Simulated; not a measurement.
# Bands of ZrSi₂N₄ monolayer along high-symmetry lines

ZrSi₂N₄ monolayer; a = 3.030 Å in the plane. These bands were computed with PBE (a plane-wave cutoff of 420 eV and 18 × 18 × 1 k-points). Zero is the top of the valence band.

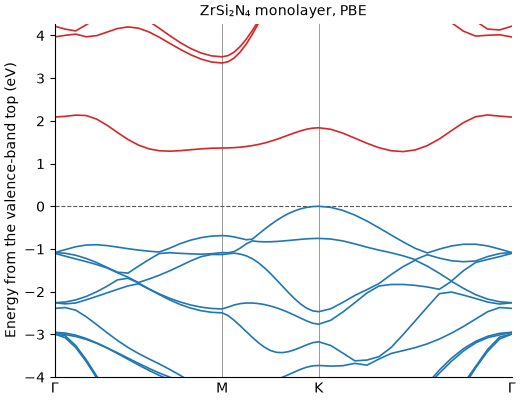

Along this path the valence-band top lies at K and the conduction-band bottom between K and Γ (about 44 % of the way from K). That makes an indirect gap of 1.28 eV. Vertical transitions start at 1.80 eV, between K and Γ (about 19 % of the way from K). Another minimum, between M and Γ (about 31 % of the way from M), lies only 10 meV higher. Gaps from PBE tend to fall short of measured ones, often by a third or more.

The run (SCF, bands and DOS, PBE-D3(BJ), ZrSi2N4, 7 atoms, k-mesh 18×18×1, cutoff 420 eV) took 20 s on 2 threads of Arm Neoverse V2, shared host.
